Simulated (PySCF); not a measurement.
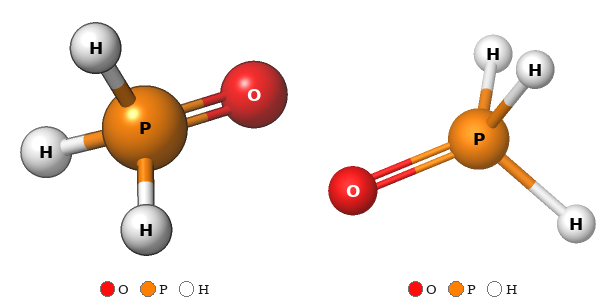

The same structure drawn twice, from different directions.

Computed geometry: PBE0-D3(BJ)/def2-SVP optimisation. No frequency run is at hand to confirm it as a minimum.

Description:

It has 5 atoms: 3 hydrogen, 1 oxygen and 1 phosphorus (H₃OP). SMILES: `O=[PH3]`. This geometry has C3v symmetry. Coordination: 1 P tetrahedral.

The PBE0-D3(BJ)/def2-SVP geometry optimisation behind this (5 atoms in its input) took 4.8 s of wall time on one thread of Arm Neoverse N1, with a peak memory of 0.24 GiB. The host was shared with other jobs.
